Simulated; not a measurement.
# The stack of 2H-MoS2 under 2H-WS2, shifted by a third of the diagonal between two gates

How does the stack of 2H-MoS2 under 2H-WS2, shifted by a third of the diagonal take up charge from its gate?

Method: plane-wave DFT, LDA, built-in PAW, in the first sound run; inputs show where later runs differ.

### 1. Set-up

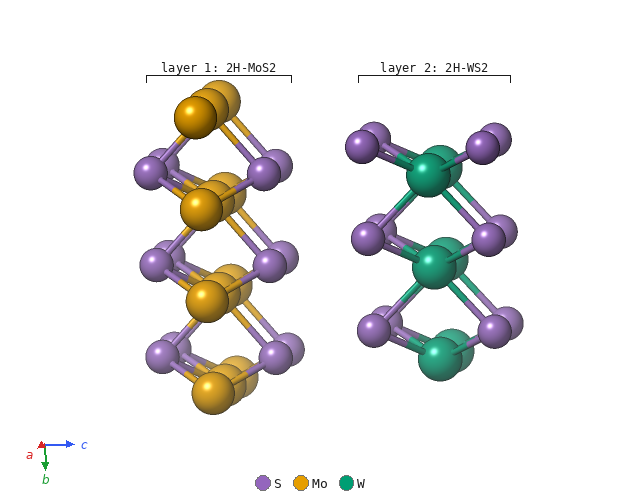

The cell as given, from the side, with the c axis across the page (sulfur purple, molybdenum orange, tungsten teal). 2×3×1 cells are drawn. Bonds to atoms that aren't drawn are left out. Some periodic images of atoms are drawn too.

The cell holds 6 atoms: 4 S, 1 Mo and 1 W. Cell: a = 3.180 Å, b = 3.180 Å, c = 50.438 Å, α = 90.0°, β = 90.0°, γ = 120.0°. Regions: layer 1: 2H-MoS2, 3 atoms (2 S and 1 Mo); layer 2: 2H-WS2, 3 atoms (2 S and 1 W). Vacuum lies along c.

### 2. Relaxation

The starting cell is a guess, so the in-plane lattice and the atoms are relaxed first, with the slab cut off from its images along the normal.

File input.yaml:

```yaml
crystal:
  lattice:
    - [3.18, 0.0, 0.0]
    - [-1.59, 2.753960784, 0.0]
    - [0.0, 0.0, 50.4382179688]
  atoms:
    - { symbol: S, position: [0.3333333333, 0.6666666667, 0.4034638974] }
    - { symbol: Mo, position: [0.0, 0.0, 0.4358064133] }
    - { symbol: S, position: [0.3333333333, 0.6666666667, 0.4681489293] }
    - { symbol: S, position: [0.6666666667, 0.3333333333, 0.5276276365] }
    - { symbol: W, position: [0.3333333333, 0.6666666667, 0.5620818696] }
    - { symbol: S, position: [0.6666666667, 0.3333333333, 0.5965361026] }
  periodic: [true, true, false]
kpoints:
  mp_grid: { grid: [12, 12, 1] }
hamiltonian:
  xc: lda
scf:
  occupations: { method: fermi_dirac, width: 0.05 }
  convergence: { dr2_threshold: 1.0e-09 }
relax:
  f_tol: 0.004
  max_steps: 90
  cell: {}
output:
  write_potential: true
  write_density: true
  volumetric_format: npy
```

Run with:

```console
$ dft run input.yaml --threads 4 --pin off --max-ram 12288MiB --backend cpu --events-out ev --progress --plain --runs-dir out
```

Numbers of over 12 decimals in the logs are rounded to 6 here.

Output:

```text
Warning: relax.cell: scf.convergence.dr2_threshold = 1e-9 eV is looser than the 1.54005194372e-10 eV advised for a relaxation that steers and ends on the stress (1e-10 eV for each atom of the cell: 6, times the square of relax.cell.stress_2d_tol = 0.05 N/m over 19.7 Å (the atoms' height at the walk's start and 5 Å past either face), 2.533e-2 GPa, over a crystal's default 0.05). What an SCF threshold leaves in a stress goes as its square root, and in the free energy as the threshold itself, and one threshold admits the most on a small cell: [figures from the program's tests cut] Set scf.convergence.dr2_threshold to 1.54005194372e-10 eV or tighter. [rest of the remark cut]
Engine: dft, aarch64-unknown-linux-gnu
Pseudopotentials: kind: paw
Pseudopotential: S, paw, valence charge 6, recommended cutoff 420 eV (normal), S.paw
Pseudopotential: Mo, paw, valence charge 14, recommended cutoff 420 eV (normal), Mo.paw
Pseudopotential: W, paw, valence charge 14, recommended cutoff 420 eV (normal), W.paw
Functional definition: SPW92
  exchange = slater_x
  correlation = pw_c
Crystal: 6 atoms, lattice volume = 441.718 Å³
Basis set: ecut = 420 eV, 8677 PW (Γ)
Bands: 32, of which v1, the nominal top of the filled ones, is band 26 counted from 1 (25 counted from 0)
Symmetry: 6 space group operations
Space group: P3m1 (ITA 156), of the structure as read, at distance tolerance 7.6e-5 Å
k-points: 19 of 144 (time reversal used)
Non-local potential: S, projectors of the file, l = 0: 2, l = 1: 2, l = 2: 2
Non-local potential: Mo, projectors of the file, l = 0: 3, l = 1: 2, l = 2: 2, l = 3: 1
Non-local potential: W, projectors of the file, l = 0: 3, l = 1: 2, l = 2: 2, l = 3: 1
PAW form: soft (Blöchl's): semilocal exchange-correlation on the pseudo side does not see the compensation charge
PAW frozen core: S, regenerated for the run's functional, and the local potential with it (the file was generated under x = pbe(κ = 0.804, μ = 0.219515), c = pbe(β = 0.066725))
PAW frozen core: Mo, regenerated for the run's functional, and the local potential with it (the file was generated under x = pbe(κ = 0.804, μ = 0.219515), c = pbe(β = 0.066725))
PAW frozen core: W, regenerated for the run's functional, and the local potential with it (the file was generated under x = pbe(κ = 0.804, μ = 0.219515), c = pbe(β = 0.066725))
PAW one-centre angular grid: S, 110 points (default); XC on 64 Gauss nodes
PAW one-centre angular grid: Mo, 590 points (default); XC on 64 Gauss nodes
PAW one-centre angular grid: W, 590 points (default); XC on 64 Gauss nodes
Initial density: superposition of atomic densities (neutral atoms: chi_scale 0, normalization atom), corrected by the library's trained network
Initial wavefunctions: pseudopotential atomic-orbital guess
Functional: x = slater, c = lda
SCF iter   1: F=—  HF=-18455.579319 eV  |F-HF|=—  |Δ(HF+E_count)|=         —  Δρ=4.53e-3  dr2=2.24e-1  ethr=1.77e-3  ⟨swp⟩=15.6  Hψ=4729  notcnv=0
preconditioner: auto → Resta (q_TF=auto, 1.910 Å⁻¹)  ε∞=3.0  [insulator: Δε(μ)=1.167 eV  Ē_g=7.472 eV  σ=0.050 eV  W_gap=1.00  n_scr=30 (ndim 8)  ℏωp=10.6 eV  f_vac=0.732  D(μ)=0.00/eV (n_scr^D=0)  ε∞_Penn≈3.0  vacuum switching on, ρ_ref=4.0e-3 e/Å³]
SCF iter   2: F=—  HF=-18455.590633 eV  |F-HF|=—  |Δ(HF+E_count)|=   1.13e-2  Δρ=3.76e-3  dr2=3.00e-1  ethr=4.30e-4  ⟨swp⟩=4.4  Hψ=1386  notcnv=0  defer=12
SCF iter   3: F=—  HF=-18455.560886 eV  |F-HF|=—  |Δ(HF+E_count)|=   2.97e-2  Δρ=1.73e-3  dr2=7.54e-3  ethr=4.30e-4  ⟨swp⟩=3.4  Hψ=1038  notcnv=0  defer=12
SCF iter   4: F=—  HF=-18455.563004 eV  |F-HF|=—  |Δ(HF+E_count)|=   2.12e-3  Δρ=9.81e-4  dr2=8.91e-3  ethr=1.45e-5  ⟨swp⟩=3.1  Hψ=1369  notcnv=0  defer=12
SCF iter   5: F=—  HF=-18455.562504 eV  |F-HF|=—  |Δ(HF+E_count)|=   4.99e-4  Δρ=1.93e-4  dr2=4.87e-4  ethr=1.45e-5  ⟨swp⟩=2.7  Hψ=870  notcnv=0  defer=10
SCF iter   6: F=—  HF=-18455.562487 eV  |F-HF|=—  |Δ(HF+E_count)|=   1.78e-5  Δρ=7.81e-5  dr2=1.67e-4  ethr=9.36e-7  ⟨swp⟩=3.2  Hψ=1215  notcnv=0  defer=10
SCF iter   7: F=—  HF=-18455.562481 eV  |F-HF|=—  |Δ(HF+E_count)|=   6.05e-6  Δρ=4.71e-5  dr2=5.44e-5  ethr=3.22e-7  ⟨swp⟩=2.9  Hψ=1004  notcnv=0  defer=10
SCF iter   8: F=—  HF=-18455.562474 eV  |F-HF|=—  |Δ(HF+E_count)|=   6.81e-6  Δρ=1.92e-5  dr2=4.64e-6  ethr=1.05e-7  ⟨swp⟩=2.2  Hψ=751  notcnv=0  defer=10
SCF iter   9: F=—  HF=-18455.562344 eV  |F-HF|=—  |Δ(HF+E_count)|=   1.30e-4  Δρ=4.20e-6  dr2=2.44e-7  ethr=8.92e-9  ⟨swp⟩=3.4  Hψ=1264  notcnv=0  defer=10
SCF iter  10: F=—  HF=-18455.562344 eV  |F-HF|=—  |Δ(HF+E_count)|=   1.38e-8  Δρ=3.20e-6  dr2=1.52e-7  ethr=4.68e-10  ⟨swp⟩=3.3  Hψ=1230  notcnv=0  defer=10
SCF iter  11: F=—  HF=-18455.562344 eV  |F-HF|=—  |Δ(HF+E_count)|=   1.65e-8  Δρ=1.00e-6  dr2=7.23e-9  ethr=2.93e-10  ⟨swp⟩=2.7  Hψ=896  notcnv=0  defer=10
SCF iter  12: F=—  HF=-18455.562344 eV  |F-HF|=—  |Δ(HF+E_count)|=   1.16e-9  Δρ=3.83e-7  dr2=2.80e-9  ethr=1.39e-11  ⟨swp⟩=3.5  Hψ=1427  notcnv=0  defer=10
SCF iter  13: F=-18455.562344 eV  HF=-18455.562344 eV  |F-HF|=1.24e-10  |Δ(HF+E_count)|=  5.46e-11  Δρ=1.96e-7  dr2=3.48e-10  ethr=1.92e-12  ⟨swp⟩=11.2  Hψ=5498  notcnv=0
SCF 1 converged in 13 iterations: F = -18455.562344 eV  dr2 = 3.48e-10
  greatest PAW one-centre occupation: 1.000 electrons in one spin orbital (limit 2), on the W atom at site 4 (counted from 0), in its partial waves of l = 0
relax step   1: F+E_penalty+E_count = -18455.56234352 eV  Δ(F+E_penalty+E_count) = +0.000e0 eV  max|allowed force component| = 3.133e0 eV/Å  Δτ_max = 0.0000 Å  P = -15.348 N/m  Ω = 441.718 Å³  fix = [c, alpha, beta]  reactions: c -0.000 N/m  (13 SCF iters, accepted)
Crystal: 6 atoms, lattice volume = 434.839 Å³
Basis set: ecut = 420 eV, 8389 PW (Γ)
Initial density: handed on by an earlier stage of this run
Initial wavefunctions: those handed on with the density
iter 1 solved again at ethr=5.39e-4 eV; its pass at ethr=3.10e-3 eV (dr2=2.80e-1 eV) is discarded
SCF iter   1: F=—  HF=-18456.499321 eV  |F-HF|=—  |Δ(HF+E_count)|=         —  Δρ=6.35e-3  dr2=3.17e-1  ethr=5.39e-4  ⟨swp⟩=2.2  Hψ=5135  notcnv=0
eigensolver tolerance schedule calibrated: the retry pair's looser diagonalisation under-reported the residual by θ = 0.12 (0.15/decade); ethr = c·dr2/N_el runs at the constant in force after the calibration composes with the one it found (an armed cap, an earlier calibration), c = 4.3e-2
preconditioner: auto → Resta (q_TF=auto, 1.915 Å⁻¹)  ε∞=2.8  [insulator: Δε(μ)=1.248 eV  Ē_g=8.058 eV  σ=0.050 eV  W_gap=1.00  n_scr=30 (ndim 8)  ℏωp=10.7 eV  f_vac=0.738  D(μ)=0.00/eV (n_scr^D=0)  ε∞_Penn≈2.8  vacuum switching on, ρ_ref=4.7e-3 e/Å³]
[...]
SCF iter   7: F=—  HF=-18456.460978 eV  |F-HF|=—  |Δ(HF+E_count)|=   9.90e-5  Δρ=1.04e-4  dr2=6.41e-5  ethr=1.65e-6  ⟨swp⟩=3.1  Hψ=1130  notcnv=0  defer=7
SCF iter   8: F=—  HF=-18456.460969 eV  |F-HF|=—  |Δ(HF+E_count)|=   8.91e-6  Δρ=5.62e-5  dr2=1.70e-5  ethr=1.23e-7  ⟨swp⟩=3.6  Hψ=1419  notcnv=0  defer=7
SCF iter   9: F=—  HF=-18456.460971 eV  |F-HF|=—  |Δ(HF+E_count)|=   1.32e-6  Δρ=2.64e-5  dr2=5.46e-6  ethr=3.28e-8  ⟨swp⟩=2.9  Hψ=1067  notcnv=0  defer=7
SCF iter  10: F=—  HF=-18456.460978 eV  |F-HF|=—  |Δ(HF+E_count)|=   7.35e-6  Δρ=5.56e-6  dr2=1.83e-7  ethr=1.05e-8  ⟨swp⟩=3.2  Hψ=1249  notcnv=0  defer=7
SCF iter  11: F=—  HF=-18456.460841 eV  |F-HF|=—  |Δ(HF+E_count)|=   1.37e-4  Δρ=2.24e-6  dr2=4.36e-8  ethr=3.51e-10  ⟨swp⟩=3.6  Hψ=1450  notcnv=0  defer=7
SCF iter  12: F=—  HF=-18456.460842 eV  |F-HF|=—  |Δ(HF+E_count)|=   1.90e-8  Δρ=6.14e-7  dr2=3.89e-9  ethr=8.38e-11  ⟨swp⟩=3.1  Hψ=1203  notcnv=0  defer=7
SCF iter  13: F=—  HF=-18456.460842 eV  |F-HF|=—  |Δ(HF+E_count)|=  7.39e-10  Δρ=2.84e-7  dr2=3.63e-9  ethr=1.92e-12  ⟨swp⟩=14.5  Hψ=5900  notcnv=0
SCF iter  14: F=-18456.460842 eV  HF=-18456.460842 eV  |F-HF|=2.91e-10  |Δ(HF+E_count)|=  1.60e-10  Δρ=1.15e-7  dr2=3.00e-10  ethr=1.92e-12  ⟨swp⟩=10.2  Hψ=4870  notcnv=0
SCF 3 converged in 14 iterations: F = -18456.460842 eV  dr2 = 3.00e-10
relax step   3: F+E_penalty+E_count = -18456.46084152 eV  Δ(F+E_penalty+E_count) = -2.974e-2 eV  max|allowed force component| = 1.069e-1 eV/Å  Δτ_max = 0.1947 Å  P = +2.169 N/m  Ω = 421.483 Å³  energy of the carried Pulay correction = +5.255e-4 eV  fix = [c, alpha, beta]  reactions: c +0.000 N/m  (14 SCF iters, accepted)
[...]
relax step   4: F+E_penalty+E_count = -18456.46858198 eV  Δ(F+E_penalty+E_count) = -7.740e-3 eV  max|allowed force component| = 2.746e-2 eV/Å  Δτ_max = 0.0166 Å  P = -0.096 N/m  Ω = 427.008 Å³  energy of the carried Pulay correction = +3.796e-4 eV  fix = [c, alpha, beta]  reactions: c -0.000 N/m  (11 SCF iters, accepted)
[...]
relax step   5: F+E_penalty+E_count = -18456.46864872 eV  Δ(F+E_penalty+E_count) = -6.674e-5 eV  max|allowed force component| = 3.395e-3 eV/Å  Δτ_max = 0.0028 Å  P = -0.015 N/m  Ω = 426.695 Å³  energy of the carried Pulay correction = +3.878e-4 eV  fix = [c, alpha, beta]  reactions: c -0.000 N/m  (9 SCF iters, accepted)
Initial wavefunctions: pseudopotential atomic-orbital guess (no wavefunctions were taken with the density)
iter 1 solved again at ethr=2.06e-7 eV; its pass at ethr=3.10e-3 eV (dr2=1.07e-4 eV) is discarded
SCF iter   1: F=—  HF=-18456.468374 eV  |F-HF|=—  |Δ(HF+E_count)|=         —  Δρ=1.72e-5  dr2=1.52e-7  ethr=2.06e-7  ⟨swp⟩=6.6  Hψ=8320  notcnv=0
preconditioner: auto → Resta (q_TF=auto, 1.921 Å⁻¹)  ε∞=2.7  [insulator: Δε(μ)=1.248 eV  Ē_g=8.210 eV  σ=0.050 eV  W_gap=1.00  n_scr=30 (ndim 8)  ℏωp=10.8 eV  f_vac=0.744  D(μ)=0.00/eV (n_scr^D=0)  ε∞_Penn≈2.7  vacuum switching on, ρ_ref=4.9e-3 e/Å³]
SCF iter   2: F=—  HF=-18456.468244 eV  |F-HF|=—  |Δ(HF+E_count)|=   1.30e-4  Δρ=8.77e-6  dr2=4.02e-8  ethr=2.92e-10  ⟨swp⟩=5.4  Hψ=2145  notcnv=0
SCF iter   3: F=—  HF=-18456.468244 eV  |F-HF|=—  |Δ(HF+E_count)|=   2.11e-8  Δρ=1.16e-6  dr2=4.76e-8  ethr=7.72e-11  ⟨swp⟩=3.1  Hψ=1206  notcnv=0
SCF iter   4: F=—  HF=-18456.468244 eV  |F-HF|=—  |Δ(HF+E_count)|=   4.19e-9  Δρ=3.91e-7  dr2=1.90e-9  ethr=7.72e-11  ⟨swp⟩=2.8  Hψ=961  notcnv=0
SCF iter   5: F=-18456.468244 eV  HF=-18456.468244 eV  |F-HF|=3.97e-10  |Δ(HF+E_count)|=  2.18e-10  Δρ=2.02e-7  dr2=1.27e-10  ethr=1.92e-12  ⟨swp⟩=17.5  Hψ=6093  notcnv=0
SCF 6 converged in 5 iterations: F = -18456.468244 eV  dr2 = 1.27e-10
relax step   6: F+E_penalty+E_count = -18456.46824403 eV  Δ(F+E_penalty+E_count) = +4.047e-4 eV  max|allowed force component| = 3.365e-3 eV/Å  Δτ_max = 0.0000 Å  P = -0.015 N/m  Ω = 426.695 Å³  fix = [c, alpha, beta]  reactions: c -0.000 N/m  stress off target by 1.54e-2 N/m on what of the cell is left free  SCF on the basis re-selected at this cell (its energy is not comparable with the rows above)  (5 SCF iters)
basis re-selected at this cell: Δ(F+E_penalty+E_count) = +4.047e-4 eV, ΔP = -0.000 N/m vs the last step (what re-selecting the basis moved, of the pressure what is left beyond the Pulay correction that the steps carried, after the strain that the cell walked since its last selection, with what the two solves' SCF thresholds leave and, on support functions, any second-order correction that the steps lacked; it is no m [...]
WARN: The output density's exchange-correlation potential varies sharply where the density is thin. Do not read a vacuum level from v_tot or v_xc, or from such a field of the output density. On a cell that repeats whose density bears no net charge and no dipole along the vacuum's axis use v_es (v_loc + v_h of the components); under efield.dipole_correction with no amplitude use v_es + v_field, which holds any externa [...]
SCF converged after 5 iterations
Free energy (F): -18456.468244 eV
Harris-Foulkes:  -18456.468244 eV  (|F-HF|=3.97e-10)
Internal energy: -18456.468244 eV  (E = F + TS)
E sigma→0 (E₀):  -18456.468244 eV
Entropy (-TS):   -0.000000 eV (-0.000 meV/atom)
Fermi energy:    -4.948840 eV
--- Per-component energies (eV) ---
  E_band       = -1210.870789
  E_kinetic    = 1329.747480
  E_local      = -260394.297267  (includes V_loc(G=0)·N_el)
  E_nonlocal   = 271.687313
  E_hartree    = 129352.709032
  E_xc         = -836.439162
  E_vxc        = -823.629012  (∫ρ·V_xc dr)
  E_paw        = -13674.365895  (= ΣΔE_a)
  E_vpaw       = -299.798165  (= ΣTr[D̂ρ^β])
  E_aug_tail   = -0.000045  (compensation charges beyond the density's cutoff)
  E_ewald      = 125493.121541
  E_core_change = 1.368759  (= ΣΔE_core)
  E_smearing   = -0.000000  (= −TS)
  E_closure    = -0.000000  (closes the sum)
  Σ components = -18456.468244   (vs F -18456.468244, Δ=0.00e0)
--- Forces (eV/Å), atoms counted from 1 ---
  atom   1  S     -0.00000000    -0.00000000     0.00313583
  atom   2  Mo    -0.00000000    -0.00000000     0.00141933
  atom   3  S      0.00000000    -0.00000000    -0.00265261
  atom   4  S      0.00000000    -0.00000000     0.00025645
  atom   5  W     -0.00000000     0.00000000     0.00101720
  atom   6  S      0.00000000    -0.00000000     0.00109670
  max |Σ_I F_I| component: 4.27e-3 eV/Å
--- 2D stress c σ (N/m, compression-positive) ---
       -0.015422       0.000000      -0.000000
       -0.000000      -0.015422       0.000000
       -0.000000       0.000000      -0.000000
  P = ½ c Tr σ = -0.0154 N/m
--- Band table (eV; the first three rows and the last of 19) ---
  k-point 0: bands = [... 22 lower, -7.5658, -7.4850, -6.3952, -5.5269, -3.1985, -3.1985, -2.9682, -2.9682, ... 2 higher]
  k-point 1: bands = [... 22 lower, -7.4820, -7.0730, -6.4044, -5.6826, -3.3237, -3.1933, -3.0817, -3.0750, ... 2 higher]
  k-point 2: bands = [... 22 lower, -7.5166, -7.0023, -6.5457, -6.1922, -3.7720, -3.4967, -3.3487, -3.2708, ... 2 higher]
  k-point 18: bands = [... 22 lower, -8.4363, -8.2482, -6.1090, -6.0167, -4.2791, -4.0226, -3.0997, -2.7917, ... 2 higher]
  the weakly bound empty levels are not read free of the cell's end (no_gap_told)
--- Relaxed structure (5 steps of the walk, 5 accepted, 1 SCFs on fresh bases) ---
  F+E_penalty+E_count = -18456.46824403 eV   max|allowed force component| = 3.365e-3 eV/Å   (the final SCF, on the basis selected at the relaxed cell)
  cell:  # Å, volume = 426.6950 Å³
    - [3.125458, -2.018476635636278e-18, 0]
    - [-1.562729, 2.706726, 0]
    - [0, 0, 50.4382179688]
  atoms:
    - { symbol: S, position: [0.333333, 0.666667, 0.408506] }
    - { symbol: Mo, position: [-8.35936897922749e-18, -2.46716227690889e-17, 0.439263] }
    - { symbol: S, position: [0.333333, 0.666667, 0.470031] }
    - { symbol: S, position: [0.666667, 0.333333, 0.527660] }
    - { symbol: W, position: [0.333333, 0.666667, 0.558636] }
    - { symbol: S, position: [0.666667, 0.333333, 0.589569] }
```

Wall time 49 s (4 threads of Arm Neoverse V2, shared host); peak memory 0.79 GiB; 3.2 min of CPU time.

Relaxation path:

```
step  energy less that of the first step (eV)  largest force component (eV/Å)  volume (Å³)
   1                                   0.0000                          3.1333       441.72
   2                                  -0.8688                          0.1108       434.84
   3                                  -0.8985                          0.1069       421.48
   4                                  -0.9062                          0.0275       427.01
   5                                  -0.9063                          0.0034       426.70
  6*                                  -0.9059                          0.0034       426.70
```

Relaxation steps marked * repeat the geometry before them on a plane-wave basis chosen anew for their cell, so energy and pressure can jump there.

Forces are held to the 6 operations that the run works with; a distortion that breaks them can't arise in this run.

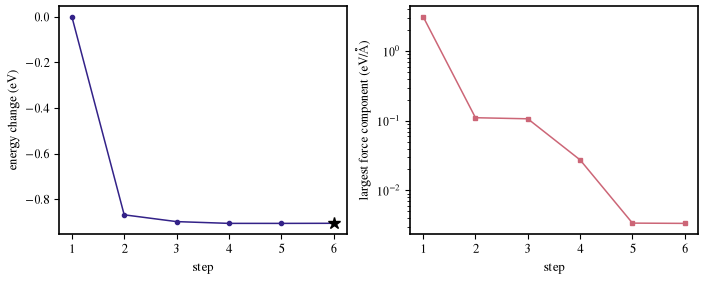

Energy and largest force along the relaxation. Stars mark steps on a basis chosen anew.

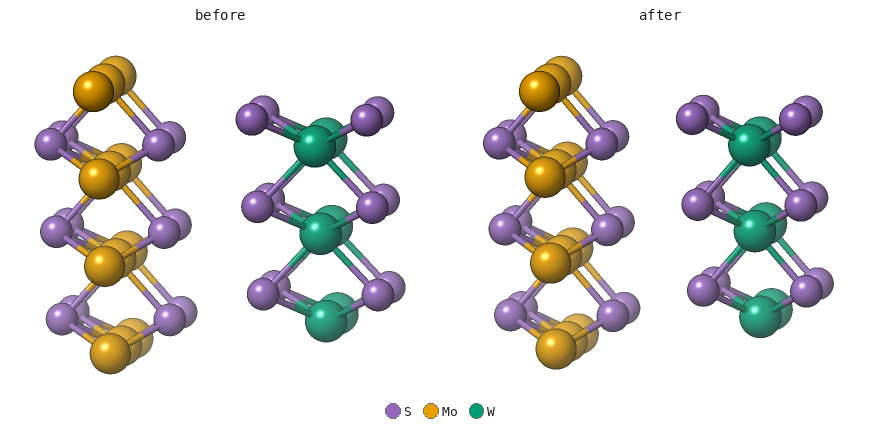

The structure before and after the relaxation, drawn at the same scale. Bonds to atoms that aren't drawn are left out.

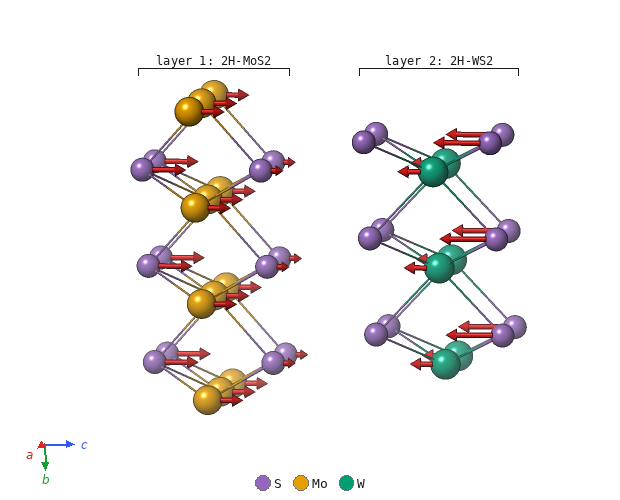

Displacements in the relaxation, exaggerated, measured against the changing cell; the longest in the cell stands for 0.35 Å. Bonds to atoms that aren't drawn are left out. 2×3×1 cells are drawn. Some periodic images of atoms are drawn too.

```
cell as run  before  after  change
      a (Å)   3.180  3.125  -1.7 %
      b (Å)   3.180  3.125  -1.7 %
```

The atoms that moved most (Å, along periodic axes as changes of fractional coordinates times the final cell, across vacuum about the mean position):

```
atom     dx     dy      dz  length
  S6  0.000  0.000  -0.351   0.351
  S1  0.000  0.000   0.254   0.254
 Mo2  0.000  0.000   0.174   0.174
  W5  0.000  0.000  -0.174   0.174
  S3  0.000  0.000   0.095   0.095
```

The relaxed structure:

```cif
data_structure
_symmetry_space_group_name_H-M 'P 1'
_symmetry_Int_Tables_number 1
_cell_length_a 3.1255
_cell_length_b 3.1255
_cell_length_c 50.4382
_cell_angle_alpha 90.000
_cell_angle_beta 90.000
_cell_angle_gamma 120.000
_cell_volume 426.70
loop_
_atom_site_label
_atom_site_type_symbol
_atom_site_fract_x
_atom_site_fract_y
_atom_site_fract_z
_atom_site_occupancy
S1 S 0.33333 0.66667 0.40851 1
Mo2 Mo 0.00000 0.00000 0.43926 1
S3 S 0.33333 0.66667 0.47003 1
S4 S 0.66667 0.33333 0.52766 1
W5 W 0.33333 0.66667 0.55864 1
S6 S 0.66667 0.33333 0.58957 1
```

The lattice constant a goes from 3.180 to 3.125 Å.

[end of part 1 of 4]

[Logs are printed without paths, hosts, clocks, repeated set-up lines and the standing remarks that a program may print on its own settings, such as how far it seeks lower states.]

[Hosts, paths, dates, database ids (printed as entryN), source tags and the programs' standing remarks are cut or masked in the printed files.]

[Maps of the electrostatic potential energy from the program leave out the sawtooth potential of an applied field or a dipole correction, so their vacuum need not be flat; planar profiles and work functions include it.]
